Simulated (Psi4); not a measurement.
**C3H6O (cyclopropanol): OMP2/6-31G(d) (density fitting for correlation, spherical functions)**

What is the energy change on altering one bond length of C3H6O (cyclopropanol) at OMP2/6-31G* (density fitting for correlation, spherical functions)? 

The results are computed with Psi4 1.11.

6 further runs of the same task are left out: 5 that didn't finish, 1 set aside as unsound or not needed.

### 1 The system as given

The species is C3H6O (10 atoms), meant as a singlet with charge 0. SMILES: `OC1CC1`. The shape is that of a PBE0-D4/def2-TZVP optimisation. This is one conformer, not always the lowest.

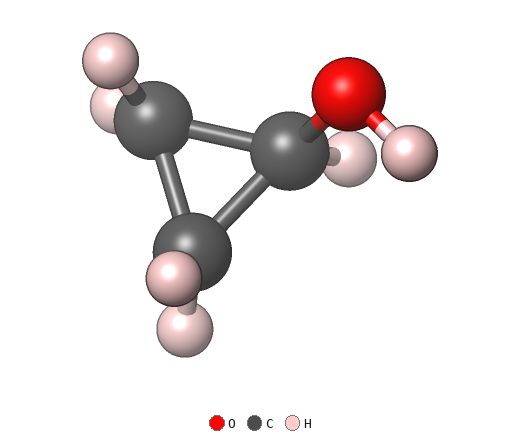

The structure, seen from a chosen angle (oxygen red, carbon dark grey, hydrogen pink).

### 2 A single-point energy at OMP2/6-31G(d) (density fitting for correlation, spherical functions)

File c3h6o.xyz:

```xyz
10
C3H6O
O     -0.629730     1.024550    -1.228680
C     -0.551460     0.357980    -0.008220
C      0.184610    -0.941840     0.071850
C      0.787530     0.320620     0.629880
H     -1.263000     0.560590    -1.782990
H     -1.414620     0.488780     0.641340
H     -0.170770    -1.699780     0.759090
H      0.608360    -1.318730    -0.850920
H      0.854450     0.438620     1.703810
H      1.594630     0.769200     0.064850
```

File run.py:

```python
import numpy as np
from ase.calculators.psi4 import Psi4
from ase.io import read

a = read('c3h6o.xyz')
calc = Psi4(atoms=a, method='omp2', basis='6-31G*', memory='2200MB', num_threads=1, charge=0, multiplicity=1, label='calc', reference='rhf')
calc.psi4.set_options({'puream': True, 'e_convergence': 1e-09, 'd_convergence': 1e-08, 'scf_type': 'pk', 'num_frozen_docc': 4})
a.calc = calc

print(f'energy: {a.get_potential_energy():.6f} eV')
```

Launch:

```bash
$ python run.py
```

calc.dat:

```text
[...]
  Running in c1 symmetry.
[...]
  Nuclear repulsion =  124.895450497673778
[...]
  Multiplicity = 1
[...]
  Nalpha       = 16
  Nbeta        = 16
[...]
    Number of basis functions: 68
[...]
   @RHF iter   1:  -191.81035559154779   -3.94695e-01   6.13693e-03 ADIIS/DIIS
[...]
   @RHF iter  11:  -191.90560202030878   -9.26548e-12   7.90501e-09 DIIS
[...]
    Orbital Energies [Eh]
    ---------------------
    Doubly Occupied:
       1A    -20.559996     2A    -11.276906     3A    -11.220294
       4A    -11.218274     5A     -1.368194     6A     -1.127667
       7A     -0.829198     8A     -0.810058     9A     -0.708554
      10A     -0.656427    11A     -0.612223    12A     -0.552741
      13A     -0.514460    14A     -0.500274    15A     -0.415277
      16A     -0.398792
[...]
  @RHF Final Energy:  -191.90560202030878
   => Energetics <=
    Nuclear Repulsion Energy =            124.8954504976737780
    One-Electron Energy =                -508.0634384410803364
    Two-Electron Energy =                 191.2623859230977814
    Total Energy =                       -191.9056020203087769
[...]
 Multipole Moments:
 ------------------------------------------------------------------------------------
     Multipole            Electronic (a.u.)      Nuclear  (a.u.)        Total (a.u.)
 ------------------------------------------------------------------------------------
 L = 1.  Multiply by 2.5417464519 to convert [e a0] to [Debye]
 Dipole X            :         -1.0149705            0.6598380           -0.3551325
 Dipole Y            :          1.3509604           -1.9174560           -0.5664956
 Dipole Z            :         -1.4345252            1.5424705            0.1079452
 Magnitude           :                                                    0.6772655
[...]
	Warning: cc_lambda option is changed to TRUE
	For this residual convergence, default PCG convergence is:     1.00e-07
[...]
	DF-MP2 Total Energy (a.u.)         :  -192.46609589331356
[...]
	DF-MP2 Total Energy (a.u.)         :  -192.47078538106939
[...]
	DF-OMP2 Total Energy (a.u.)        :  -192.47078538106462
[...]
```

On the terminal:

```text
energy: -5237.396839 eV
```

It took 18 s on 1 thread of AMD EPYC 7R43 (Zen 3), shared host; peak memory 0.25 GiB.

### 3 The distorted shape

File job.json:

```json
{
  "schema_name": "qcschema_input",
  "schema_version": 1,
  "molecule": {
    "schema_name": "qcschema_molecule",
    "schema_version": 2,
    "symbols": ["O", "C", "C", "C", "H", "H", "H", "H", "H", "H"],
    "geometry": [-0.94531471, 1.89903681, -2.50601684, -0.79740584, 0.63940206, -0.19968169, 0.59356487, -1.81690175, -0.04837132, 1.73291854, 0.56880189, 1.00615255, -2.14202157, 1.02227947, -3.55351092, -2.67324437, 0.92366034, 1.21195695, -0.078006, -3.24920077, 1.25032406, 1.39433631, -2.52912063, -1.7921539, 1.85937901, 0.79178958, 3.03558613, 3.2581165, 1.41649524, -0.0615994],
    "molecular_charge": 0,
    "molecular_multiplicity": 1,
    "fix_symmetry": "c1",
    "fix_com": true,
    "fix_orientation": true
  },
  "driver": "energy",
  "model": {
    "method": "omp2",
    "basis": "6-31G*"
  },
  "keywords": {
    "puream": true,
    "e_convergence": 1e-09,
    "d_convergence": 1e-08,
    "scf_type": "pk",
    "num_frozen_docc": 4
  }
}
```

Launch:

```bash
$ psi4 --qcschema job.json -n 1 --memory 2200MB
```

stdout:

```text
[...]
  Running in c1 symmetry.
[...]
  Nuclear repulsion =  124.194797129190292
[...]
  Multiplicity = 1
[...]
  Nalpha       = 16
  Nbeta        = 16
[...]
    Number of basis functions: 68
[...]
   @RHF iter   1:  -191.79191891920132   -4.71850e-01   6.22607e-03 DIIS/ADIIS
[...]
   @RHF iter  11:  -191.89050958407145   -1.24203e-11   9.75143e-09 DIIS
[...]
    Orbital Energies [Eh]
    ---------------------
    Doubly Occupied:
       1A    -20.564436     2A    -11.295475     3A    -11.222909
       4A    -11.220646     5A     -1.370988     6A     -1.128387
       7A     -0.830367     8A     -0.797402     9A     -0.697575
      10A     -0.654847    11A     -0.612198    12A     -0.546811
      13A     -0.515967    14A     -0.496572    15A     -0.414135
      16A     -0.397290
[...]
  @RHF Final Energy:  -191.89050958407145
   => Energetics <=
    Nuclear Repulsion Energy =            124.1947971291902917
    One-Electron Energy =                -506.6385991550831136
    Two-Electron Energy =                 190.5532924418213554
    Total Energy =                       -191.8905095840714523
[...]
 Multipole Moments:
 ------------------------------------------------------------------------------------
     Multipole            Electronic (a.u.)      Nuclear  (a.u.)        Total (a.u.)
 ------------------------------------------------------------------------------------
 L = 1.  Multiply by 2.5417464519 to convert [e a0] to [Debye]
 Dipole X            :         -3.5167612            3.2305076           -0.2862536
 Dipole Y            :        -10.4992021            9.9160109           -0.5831912
 Dipole Z            :         15.4756889          -15.4089346            0.0667543
 Magnitude           :                                                    0.6530767
[...]
	Warning: cc_lambda option is changed to TRUE
	For this residual convergence, default PCG convergence is:     1.00e-07
[...]
	DF-MP2 Total Energy (a.u.)         :  -192.45396822283931
[...]
	DF-MP2 Total Energy (a.u.)         :  -192.45881529863746
[...]
	DF-OMP2 Total Energy (a.u.)        :  -192.45881529863894
[...]
```

The result, in JSON:

```text
{
 "driver": "energy",
 "model": {
  "method": "omp2",
  "basis": "6-31G*"
 },
 "success": true,
 "return_result": -192.45881529863894,
 "properties": {
  "calcinfo_nbasis": 68,
  "calcinfo_nmo": 68,
  "calcinfo_nalpha": 16,
  "calcinfo_nbeta": 16,
  "calcinfo_natom": 10,
  "nuclear_repulsion_energy": 124.19479712919029,
  "return_energy": -192.45881529863894,
  "scf_one_electron_energy": -506.6385991550831,
  "scf_two_electron_energy": 190.55329244182136,
  "scf_dipole_moment": [-0.2862535780694304, -0.5831911651710069, 0.06675433636592665],
  "scf_total_energy": -191.89050958407145,
  "scf_iterations": 11,
  "mp2_singles_energy": 0.0,
  "mp2_doubles_energy": -0.5634586387678451,
  "mp2_correlation_energy": -0.5634586387678553,
  "mp2_total_energy": -192.4539682228393
 }
}
```

It took 13 s on 1 thread of AMD EPYC 7R43 (Zen 3), shared host; peak memory 0.24 GiB.

### 4 Results

Level: OMP2/6-31G* (density fitting for correlation, spherical functions), 4 core orbitals frozen.

| quantity | value |
| --- | --- |
| first shape: total energy | -192.47079 Eh |
| first shape: HOMO energy (Hartree–Fock orbitals) | -10.85 eV |
| first shape: LUMO energy (Hartree–Fock orbitals) | 6.39 eV |
| first shape: HOMO–LUMO gap (Hartree–Fock orbitals) | 17.24 eV |
| first shape: correlation energy (4 core orbitals frozen) | -565.2 mEh |
| distorted shape: total energy | -192.45882 Eh |
| distorted shape: HOMO energy (Hartree–Fock orbitals) | -10.81 eV |
| distorted shape: LUMO energy (Hartree–Fock orbitals) | 6.16 eV |
| distorted shape: HOMO–LUMO gap (Hartree–Fock orbitals) | 16.97 eV |
| distorted shape: correlation energy (4 core orbitals frozen) | -568.3 mEh |
| energy change with the C2–H6 bond stretched from 1.088 to 1.251 Å | 0.326 eV |

With the C2–H6 bond stretched from 1.088 to 1.251 Å the energy rises by 0.33 eV (31.4 kJ/mol). The first shape isn't relaxed at this level, so the change isn't measured from a minimum.
